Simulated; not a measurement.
AlHBrClF2: geometry relaxation

AlHBrClF2, computed with RKS LDA/def2-SVP.

The input holds or restrains some coordinates. It belongs to a series of runs on one base structure; here: pulled along the bonds that form and break, towards end B. Figures and captions count atoms from 1; the log counts them from 0 in places.

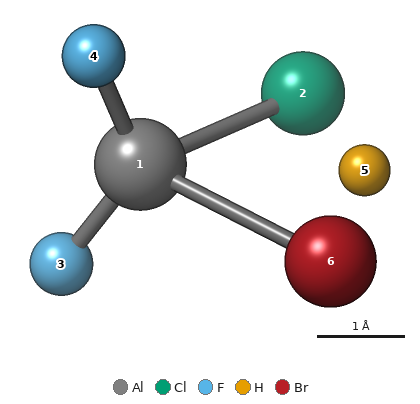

Fig. 1: The structure as given in the input (ball-and-stick view, seen at a tilt; atoms are numbered from 1 in the order of the input). Sticks mark near contacts.

### Input
```yaml
crystal:
  periodic: [false, false, false]
  atoms:
    - { symbol: Al, position_ang: [-0.5363, -0.6096, 0.3087] }
    - { symbol: Cl, position_ang: [-0.7073, 1.7989, -0.6608] }
    - { symbol: F, position_ang: [-1.2068, -1.6836, -0.7258] }
    - { symbol: F, position_ang: [-0.7135, -0.572, 1.9342] }
    - { symbol: H, position_ang: [0.9655, 1.2863, -0.6349] }
    - { symbol: Br, position_ang: [2.1984, -0.22, -0.2214] }
basis:
  gaussian: { orbitals: def2-SVP }
hamiltonian:
  xc: lda
relax:
  f_tol: 0.15
  max_steps: 25
  restrain:
    - { distance: [0, 5], at: 2.41, k: 30.0 }
    - { distance: [4, 1], at: 1.33, k: 30.0 }
    - { distance: [0, 1], at: 3.53, k: 30.0 }
    - { distance: [4, 5], at: 2.81, k: 30.0 }
output:
  orbitals: {}
```

Command:
```bash
dft run input.yaml --threads 2 --pin off --max-ram 3072MiB --backend cpu --events-out ev --progress --plain --runs-dir out
```

### Log
```
The last accepted step is kept in [file] (removed where the run ends without a failure and the disk answers)
Engine: dft, x86_64-unknown-linux-gnu
Functional definition: SPW92
  exchange = slater_x
  correlation = pw_c
1087 factors; their error is unknown
mean field evaluation 1: about -94397.5893 eV, gradient 5.0e1 eV
mean field evaluation 2: about -94375.3228 eV, gradient 1.3e2 eV
mean field evaluation 4: about -94401.5008 eV, gradient 5.1e0 eV
mean field evaluation 8: about -94401.4761 eV, gradient 1.2e-1 eV
mean field evaluation 16: about -94401.4761 eV, gradient 1.3e-5 eV
mean field -94401.47609623 eV, -3469.1902589179 hartree, gradient 1.3e-5 eV, S^2 0.000000; 0 other end points of the search recorded, 0 dependent functions left out
the calculation of the forces begins
reference -94401.47613298 eV, -3469.1902602681 hartree; 42, 42 occupied and 59, 59 virtual orbitals, 1087 factors
relax step   1: F+E_penalty+E_count = -94401.47609623 eV  Δ(F+E_penalty+E_count) = +0.000e0 eV  max|allowed force component| = 2.508e0 eV/Å  E_restraint = 28.08232723 eV  max|allowed force component, restraints' pulls added| = 2.796e1 eV/Å  Δτ_max = 0.0000 Å  (27 SCF iters, accepted)
  distance Al 0 - Br 5 = 2.8127 Å
  distance H 4 - Cl 1 = 1.7498 Å
  distance Al 0 - Cl 1 = 2.6019 Å
  distance H 4 - Br 5 = 1.9900 Å
these checks for a lower state are left out or cut short: starts, cluster_reference, orbital_swaps, neighbouring_geometries, increment
1087 factors; their error is unknown
mean field -94401.42625232 eV, -3469.1884271878 hartree, gradient 6.9e-6 eV, S^2 0.000000; 0 other end points of the search recorded, 0 dependent functions left out
the calculation of the forces begins
reference -94401.42628937 eV, -3469.1884285493 hartree; 42, 42 occupied and 59, 59 virtual orbitals, 1087 factors
relax step   2: F+E_penalty+E_count = -94401.42625232 eV  Δ(F+E_penalty+E_count) = +4.984e-2 eV  max|allowed force component| = 2.574e0 eV/Å  E_restraint = 12.68884255 eV  max|allowed force component, restraints' pulls added| = 1.796e1 eV/Å  Δτ_max = 0.1950 Å  (31 SCF iters, accepted)
  distance Al 0 - Br 5 = 2.6941 Å
  distance H 4 - Cl 1 = 1.5597 Å
  distance Al 0 - Cl 1 = 2.8792 Å
  distance H 4 - Br 5 = 2.2725 Å
these checks for a lower state are left out or cut short: starts, cluster_reference, orbital_swaps, neighbouring_geometries, increment
1087 factors; their error is unknown
mean field evaluation 32: about -94401.7492 eV, gradient 2.5e-5 eV
mean field -94401.74918871 eV, -3469.2002948813 hartree, gradient 2.5e-5 eV, S^2 0.000000; 0 other end points of the search recorded, 0 dependent functions left out
the calculation of the forces begins
reference -94401.74922567 eV, -3469.2002962396 hartree; 42, 42 occupied and 59, 59 virtual orbitals, 1087 factors
relax step   3: F+E_penalty+E_count = -94401.74918871 eV  Δ(F+E_penalty+E_count) = -3.229e-1 eV  max|allowed force component| = 2.409e0 eV/Å  E_restraint = 3.29771307 eV  max|allowed force component, restraints' pulls added| = 8.389e0 eV/Å  Δτ_max = 0.1943 Å  (31 SCF iters, accepted)
  distance Al 0 - Br 5 = 2.5470 Å
  distance H 4 - Cl 1 = 1.3916 Å
  distance Al 0 - Cl 1 = 3.1699 Å
  distance H 4 - Br 5 = 2.5499 Å
these checks for a lower state are left out or cut short: starts, cluster_reference, orbital_swaps, neighbouring_geometries, increment
1087 factors; their error is unknown
mean field -94401.96080056 eV, -3469.2080714733 hartree, gradient 4.5e-5 eV, S^2 0.000000; 0 other end points of the search recorded, 0 dependent functions left out
the calculation of the forces begins
reference -94401.96083739 eV, -3469.2080728268 hartree; 42, 42 occupied and 59, 59 virtual orbitals, 1087 factors
relax step   4: F+E_penalty+E_count = -94401.96080056 eV  Δ(F+E_penalty+E_count) = -2.116e-1 eV  max|allowed force component| = 1.565e0 eV/Å  E_restraint = 0.08759490 eV  max|allowed force component, restraints' pulls added| = 1.494e0 eV/Å  Δτ_max = 0.1912 Å  (30 SCF iters, accepted)
  distance Al 0 - Br 5 = 2.3658 Å
  distance H 4 - Cl 1 = 1.3046 Å
  distance Al 0 - Cl 1 = 3.4732 Å
  distance H 4 - Br 5 = 2.8064 Å
these checks for a lower state are left out or cut short: starts, cluster_reference, orbital_swaps, neighbouring_geometries, increment
1087 factors; their error is unknown
mean field -94401.91667894 eV, -3469.2064500338 hartree, gradient 1.7e-5 eV, S^2 0.000000; 0 other end points of the search recorded, 0 dependent functions left out
the calculation of the forces begins
reference -94401.91671683 eV, -3469.2064514263 hartree; 42, 42 occupied and 59, 59 virtual orbitals, 1087 factors
relax step   5: F+E_penalty+E_count = -94401.91667894 eV  Δ(F+E_penalty+E_count) = +4.412e-2 eV  max|allowed force component| = 2.258e0 eV/Å  E_restraint = 0.04751043 eV  max|allowed force component, restraints' pulls added| = 7.681e-1 eV/Å  Δτ_max = 0.1919 Å  (30 SCF iters, rejected (line search))
  distance Al 0 - Br 5 = 2.3578 Å
  distance H 4 - Cl 1 = 1.3119 Å
  distance Al 0 - Cl 1 = 3.5209 Å
  distance H 4 - Br 5 = 2.8161 Å
these checks for a lower state are left out or cut short: starts, cluster_reference, orbital_swaps, neighbouring_geometries, increment
1087 factors; their error is unknown
mean field -94401.98517487 eV, -3469.2089672126 hartree, gradient 8.6e-6 eV, S^2 0.000000; 0 other end points of the search recorded, 0 dependent functions left out
the calculation of the forces begins
reference -94401.98521212 eV, -3469.2089685818 hartree; 42, 42 occupied and 59, 59 virtual orbitals, 1087 factors
relax step   6: F+E_penalty+E_count = -94401.98517487 eV  Δ(F+E_penalty+E_count) = -2.437e-2 eV  max|allowed force component| = 1.546e0 eV/Å  E_restraint = 0.04877188 eV  max|allowed force component, restraints' pulls added| = 4.644e-1 eV/Å  Δτ_max = 0.0927 Å  (28 SCF iters, accepted)
  distance Al 0 - Br 5 = 2.3600 Å
  distance H 4 - Cl 1 = 1.3123 Å
  distance Al 0 - Cl 1 = 3.5098 Å
  distance H 4 - Br 5 = 2.8049 Å
these checks for a lower state are left out or cut short: starts, cluster_reference, orbital_swaps, neighbouring_geometries, increment
1087 factors; their error is unknown
mean field -94401.99308634 eV, -3469.2092579540 hartree, gradient 7.4e-5 eV, S^2 0.000000; 0 other end points of the search recorded, 0 dependent functions left out
the calculation of the forces begins
reference -94401.99312387 eV, -3469.2092593329 hartree; 42, 42 occupied and 59, 59 virtual orbitals, 1087 factors
relax step   7: F+E_penalty+E_count = -94401.99308634 eV  Δ(F+E_penalty+E_count) = -7.911e-3 eV  max|allowed force component| = 1.505e0 eV/Å  E_restraint = 0.04340970 eV  max|allowed force component, restraints' pulls added| = 2.097e-1 eV/Å  Δτ_max = 0.0965 Å  (25 SCF iters, accepted)
  distance Al 0 - Br 5 = 2.3599 Å
  distance H 4 - Cl 1 = 1.3183 Å
  distance Al 0 - Cl 1 = 3.5146 Å
  distance H 4 - Br 5 = 2.8124 Å
these checks for a lower state are left out or cut short: starts, cluster_reference, orbital_swaps, neighbouring_geometries, increment
1087 factors; their error is unknown
mean field evaluation 64: about -94401.9972 eV, gradient 6.6e-5 eV
mean field -94401.99716881 eV, -3469.2094079819 hartree, gradient 6.6e-5 eV, S^2 0.000000; 0 other end points of the search recorded, 0 dependent functions left out
the calculation of the forces begins
reference -94401.99720640 eV, -3469.2094093635 hartree; 42, 42 occupied and 59, 59 virtual orbitals, 1087 factors
relax step   8: F+E_penalty+E_count = -94401.99716881 eV  Δ(F+E_penalty+E_count) = -4.082e-3 eV  max|allowed force component| = 1.482e0 eV/Å  E_restraint = 0.04477573 eV  max|allowed force component, restraints' pulls added| = 2.456e-1 eV/Å  Δτ_max = 0.0348 Å  (25 SCF iters, accepted)
  distance Al 0 - Br 5 = 2.3592 Å
  distance H 4 - Cl 1 = 1.3167 Å
  distance Al 0 - Cl 1 = 3.5148 Å
  distance H 4 - Br 5 = 2.8103 Å
these checks for a lower state are left out or cut short: starts, cluster_reference, orbital_swaps, neighbouring_geometries, increment
1087 factors; their error is unknown
mean field -94401.99638040 eV, -3469.2093790084 hartree, gradient 6.5e-5 eV, S^2 0.000000; 0 other end points of the search recorded, 0 dependent functions left out
the calculation of the forces begins
reference -94401.99641803 eV, -3469.2093803913 hartree; 42, 42 occupied and 59, 59 virtual orbitals, 1087 factors
relax step   9: F+E_penalty+E_count = -94401.99638040 eV  Δ(F+E_penalty+E_count) = +7.884e-4 eV  max|allowed force component| = 1.466e0 eV/Å  E_restraint = 0.04205854 eV  max|allowed force component, restraints' pulls added| = 2.120e-2 eV/Å  Δτ_max = 0.0413 Å  (25 SCF iters, accepted)
```

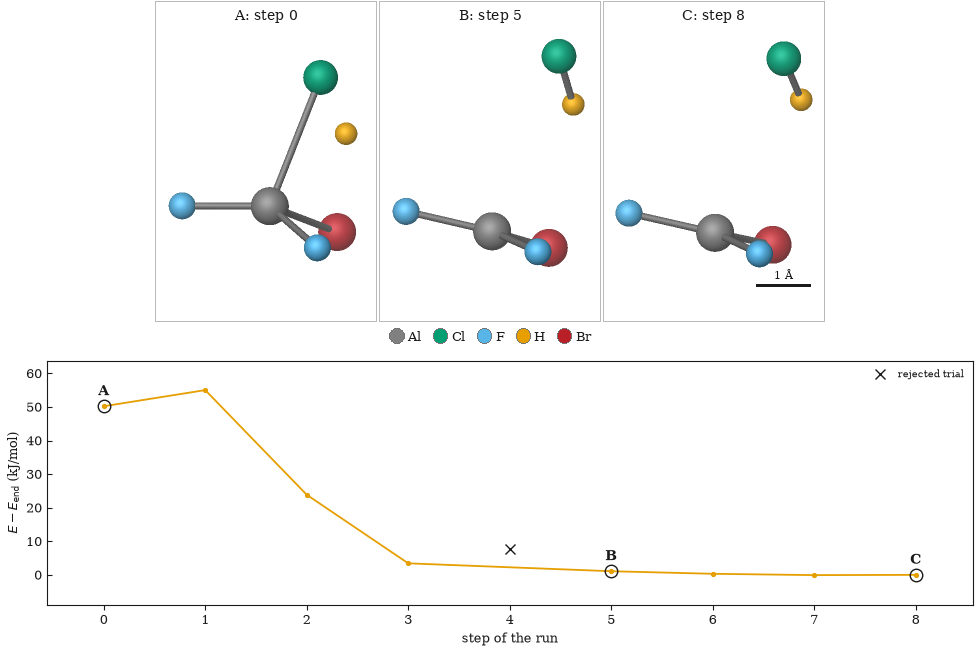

Fig. 2: Frames of the restrained relaxation (ball-and-stick view, seen at a tilt) above the curves, on which the letters mark them (the first geometry is step 0 here and step 1 in the log).

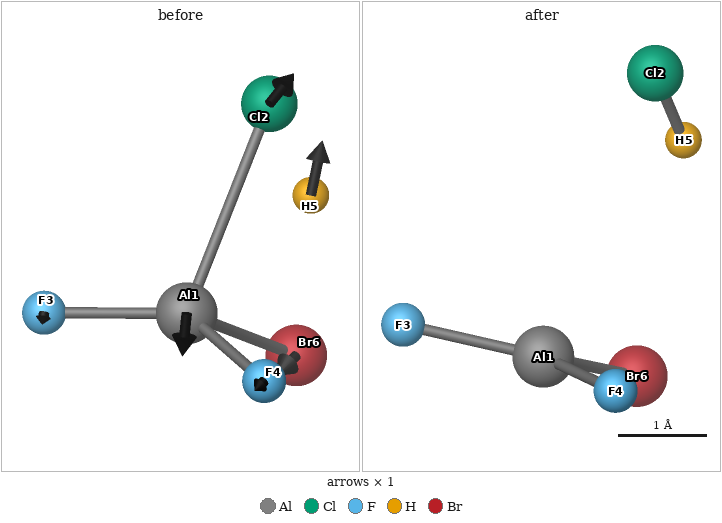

Fig. 3: Before (left) and after (right) the restrained relaxation, at one scale (ball-and-stick view, seen at a tilt). The black arrows give the displacements, at true length. H5 moves most after the best rigid fit: 0.65 Å. Largest moves by element: H 0.65 Å, Al 0.52 Å, Cl 0.52 Å, Br 0.41 Å, F 0.18 Å. Distances before and after: Al1–Cl2 2.602 → 3.517 Å, Al1–Br6 2.813 → 2.360 Å, Cl2–H5 1.750 → 1.320 Å, Al1–F3 1.635 → 1.643 Å. New bonds form: Cl2–H5 (1.75 → 1.32 Å). Among the angles that change: F4–Al1–Br6 106.8° → 119.1°, F3–Al1–Br6 111.7° → 119.1°, F3–Al1–F4 126.8° → 121.3°. Over 8 geometry steps the energy falls by 50.2 kJ/mol. The largest force component goes from 2.5 to 1.5 eV/Å. The line search rejected the trial step at point 4 (counted from 0) and went back. (Atoms are counted from 1 in the order of the input.)

```
  distance Al 0 - Br 5 = 2.3598 Å
  distance H 4 - Cl 1 = 1.3203 Å
  distance Al 0 - Cl 1 = 3.5166 Å
  distance H 4 - Br 5 = 2.8073 Å
1087 factors; their error is unknown
mean field -94401.99638040 eV, -3469.2093790084 hartree, gradient 6.5e-5 eV, S^2 0.000000; 1 other end points of the search recorded, 0 dependent functions left out
the calculation of the forces begins
reference -94401.99641803 eV, -3469.2093803913 hartree; 42, 42 occupied and 59, 59 virtual orbitals, 1087 factors
Total energy: -94401.99641803 eV, -3469.2093803913 hartree
Atom 0 at    -0.241915    -1.022152     0.455838 Å, force     1.384046     0.691830    -0.503776 eV/Å
Atom 1 at    -0.534561     2.237058    -0.831928 Å, force     0.333820    -0.466533     0.139273 eV/Å
Atom 2 at    -1.180602    -1.811347    -0.637383 Å, force     0.003858     0.001060     0.002818 eV/Å
Atom 3 at    -0.769417    -0.737146     1.985297 Å, force     0.001752    -0.000951    -0.000269 eV/Å
Atom 4 at     0.729459     1.857952    -0.872819 Å, force    -0.257270     0.013208     0.034093 eV/Å
Atom 5 at     1.997035    -0.524365    -0.099005 Å, force    -1.466207    -0.238614     0.327860 eV/Å
Dipole moment:     0.227615     0.062044    -0.060628 e Å
```

### Trajectory as extended XYZ (Å, eV, eV/Å), 9 frames, from step=1 to step=9
```
6
Properties=species:S:1:pos:R:3:forces:R:3 step=1 energy=-94401.47610
Al   -0.5363   -0.6096    0.3087    1.7186   1.8785  -0.9476
Cl   -0.7073    1.7989   -0.6608    1.6909  -2.0386   0.6610
F    -1.2068   -1.6836   -0.7258   -0.1163  -0.1286  -0.1460
F    -0.7135   -0.5720    1.9342   -0.1089   0.0101   0.2012
H     0.9655    1.2863   -0.6349   -0.6759  -0.5998   0.2520
Br    2.1984   -0.2200   -0.2214   -2.5085   0.8785  -0.0206
6
Properties=species:S:1:pos:R:3:forces:R:3 step=2 energy=-94401.42625
Al   -0.4241   -0.7374    0.3443    2.2709   1.3476  -0.8925
Cl   -0.6528    1.9282   -0.7197    2.3235  -1.8723   0.5271
F    -1.2115   -1.6900   -0.7284   -0.1196  -0.0631  -0.0878
F    -0.7171   -0.5742    1.9437   -0.1675   0.0230   0.2173
H     0.8169    1.4090   -0.6644   -1.7332   0.3070   0.0196
Br    2.1887   -0.3356   -0.1755   -2.5741   0.2577   0.2163
6
Properties=species:S:1:pos:R:3:forces:R:3 step=3 energy=-94401.74919
Al   -0.3010   -0.8821    0.3851    1.9911   0.9217  -0.7146
Cl   -0.6088    2.0523   -0.7738    1.4372  -1.2052   0.3441
F    -1.2128   -1.6881   -0.7300    0.1645   0.1167   0.2441
F    -0.7201   -0.5715    1.9462   -0.0537  -0.0954  -0.1485
H     0.6849    1.5446   -0.7026   -1.1299   0.4426  -0.0780
Br    2.1577   -0.4552   -0.1249   -2.4093  -0.1803   0.3530
6
Properties=species:S:1:pos:R:3:forces:R:3 step=4 energy=-94401.96080
Al   -0.1927   -1.0317    0.4330    0.9191   0.8940  -0.4792
Cl   -0.5965    2.1814   -0.8225   -0.0601  -0.3549   0.1508
F    -1.1900   -1.6935   -0.7171    0.3696   0.0868   0.4526
F    -0.7160   -0.5860    1.9411    0.1069  -0.2911  -0.3966
H     0.6198    1.7129   -0.7657    0.2295  -0.0604  -0.0059
Br    2.0753   -0.5831   -0.0688   -1.5650  -0.2743   0.2783
6
Properties=species:S:1:pos:R:3:forces:R:3 step=5 energy=-94401.91668 accepted=F
Al   -0.2648   -0.9299    0.4165    2.2583   0.5141  -0.3000
Cl   -0.5317    2.3296   -0.8878    0.0706  -0.4938   0.1994
F    -1.1411   -1.8317   -0.5971   -0.6200  -0.3730  -0.7589
F    -0.7331   -0.7760    1.9625   -0.2709   0.2985   0.6623
H     0.6592    1.7852   -0.8077    0.0865  -0.0021  -0.0203
Br    2.0116   -0.5772   -0.0864   -1.5245   0.0562   0.2175
6
Properties=species:S:1:pos:R:3:forces:R:3 step=6 energy=-94401.98517
Al   -0.2199   -0.9879    0.4274    1.4321   0.5412  -0.4801
Cl   -0.5651    2.2620   -0.8524    0.1131  -0.4636   0.1769
F    -1.1707   -1.7661   -0.6628    0.0052   0.0155  -0.0071
F    -0.7305   -0.6729    1.9539   -0.0576   0.0215   0.0696
H     0.6381    1.7424   -0.7858    0.0533   0.0127  -0.0184
Br    2.0480   -0.5775   -0.0804   -1.5462  -0.1273   0.2592
6
Properties=species:S:1:pos:R:3:forces:R:3 step=7 energy=-94401.99309
Al   -0.2347   -1.0030    0.4430    1.4323   0.5914  -0.5183
Cl   -0.5517    2.2561   -0.8337    0.2770  -0.4981   0.1572
F    -1.1707   -1.7931   -0.6522   -0.0015   0.0234   0.0119
F    -0.7499   -0.7086    1.9727   -0.0473   0.0167   0.0505
H     0.6860    1.8025   -0.8442   -0.1553   0.0363   0.0115
Br    2.0209   -0.5538   -0.0856   -1.5052  -0.1697   0.2872
6
Properties=species:S:1:pos:R:3:forces:R:3 step=8 energy=-94401.99717
Al   -0.2397   -1.0111    0.4485    1.4231   0.6309  -0.5205
Cl   -0.5432    2.2466   -0.8358    0.2380  -0.4636   0.1527
F    -1.1758   -1.8007   -0.6467   -0.0032   0.0157   0.0108
F    -0.7551   -0.7236    1.9800   -0.0384   0.0108   0.0380
H     0.7052    1.8289   -0.8561   -0.1376   0.0050   0.0191
Br    2.0085   -0.5401   -0.0898   -1.4819  -0.1989   0.2999
6
Properties=species:S:1:pos:R:3:forces:R:3 step=9 energy=-94401.99638
Al   -0.2419   -1.0222    0.4558    1.3840   0.6918  -0.5038
Cl   -0.5346    2.2371   -0.8319    0.3338  -0.4665   0.1393
F    -1.1806   -1.8113   -0.6374    0.0039   0.0011   0.0028
F    -0.7694   -0.7371    1.9853    0.0018  -0.0010  -0.0003
H     0.7295    1.8580   -0.8728   -0.2573   0.0132   0.0341
Br    1.9970   -0.5244   -0.0990   -1.4662  -0.2386   0.3279
```

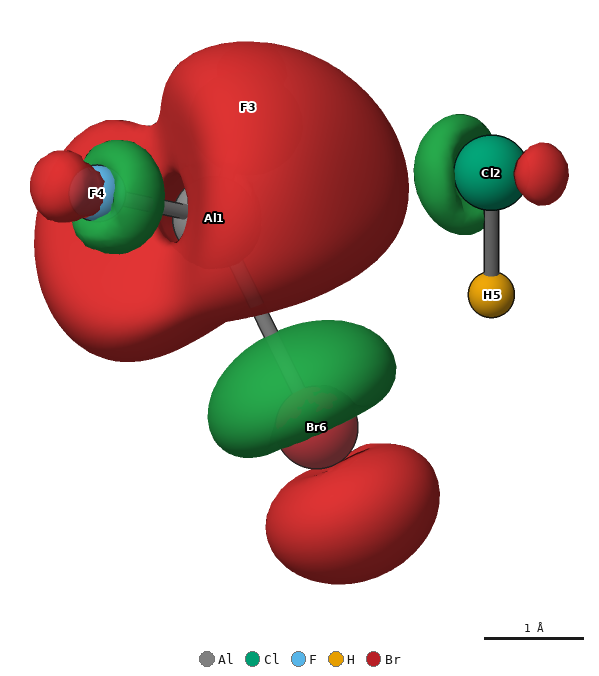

Fig. 4: One frontier orbital at ±0.1 Å⁻³ᐟ² (green and red are the two phases), seen at a tilt. The LUMO, at −2.77 eV. It lies mainly on Al1 (55 %), Br6 (20 %), F4 (10 %) and F3 (10 %).

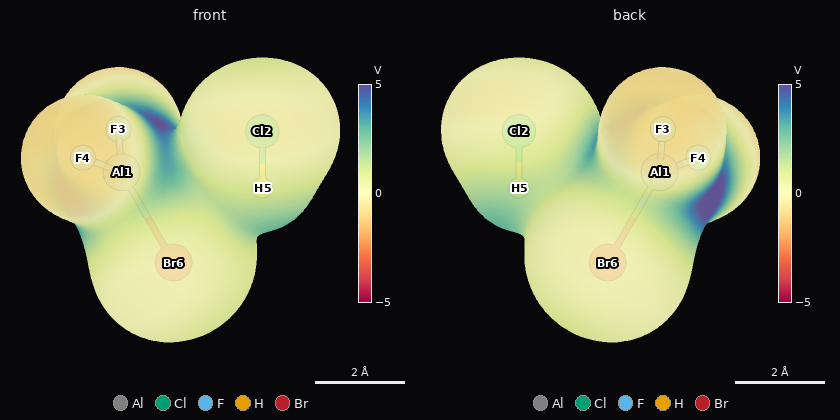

Fig. 5: The electrostatic potential painted on the density surface at 0.004 e/bohr³, seen at a tilt and from behind; red is negative and blue positive. A positive charge is drawn to the negative regions and a negative charge to the positive ones.

### Summary

| quantity | value |
| --- | --- |
| outcome | converged under the restraints of the input |
| total energy | −94401.9964 eV |
| mean-field energy | −94401.9964 eV |
| largest force (length of the vector) at the end, held atoms and coordinates included | 1.627 eV/Å |
| hardware | 2 threads of Intel Xeon (Sapphire Rapids), 16 GiB of memory available, shared host |
| wall time | 9.2 s (CPU time 17 s) |
| peak memory | 0.17 GiB |
